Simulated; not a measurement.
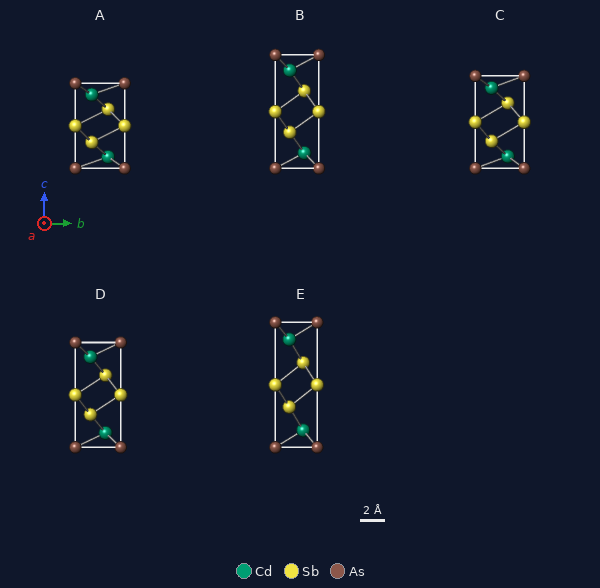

5 geometries from one relaxation of crystalline Cd₂Sb₃As (built on the Eu2H3Cl-164 type type), in shuffled order. A ball-and-stick model of the cell of the calculation, seen along the a axis.

Method: DFT, r2SCAN+rVV10, plane waves, PAW. Set-up: plane-wave cutoff 500 eV; k-point mesh 6 × 6 × 4; occupations fermi dirac; smearing width 0.03 eV; no spin polarisation; cell and atoms relaxed; force threshold 0.01 eV/Å; at most 120 steps.

Question: Put them in the order of the run, from the start to the converged end.

Answer: A, C, D, B, E. They are steps 0, 2, 5, 11, 18, at +256 meV per atom, +222 meV per atom, +68.9 meV per atom, +37.3 meV per atom relative to the last. After 15 accepted moves (18 points after the start) the energy has fallen by 256 meV per atom. The largest force component goes from 0.0089 to 0.00094 eV/Å. Pressure: 1.35 GPa at the start and −0.01 GPa at the end. The line search rejected the trial step at point 8 of the run. At 2 points the geometry stayed and the basis and grid were re-selected for the new cell (energy shift of 14.6 meV per atom at most each time). The largest moves relative to the cell, 0.19 Å, are those of Sb atoms. By element the largest moves are Sb 0.19 Å, Cd 0.02 Å. As stays in place. The volume changes by +5.9 %, with a = b 4.824 → 4.096 Å (−15.1 %), c 7.223 → 10.610 Å (+46.9 %). Some distances before and after: Cd–Sb 3.178 → 4.877 Å, As–Cd 2.949 → 2.772 Å, Sb–Sb 3.119 → 3.018 Å, Cd–Sb 3.049 → 3.086 Å. Bonds break, among them: Cd–Sb (3.18 → 4.88 Å). Among the angles between lasting bonds that change: Sb–Cd–Sb 104.6° → 83.2°, Cd–Sb–Cd 104.6° → 83.2°, Cd–Sb–Sb 77.0° → 95.7°. The space group stays P-3m1 (No. 164). The run took 6.3 min on 2 threads of Arm Neoverse V2, with other jobs on the host, peak memory 1.1 GiB.
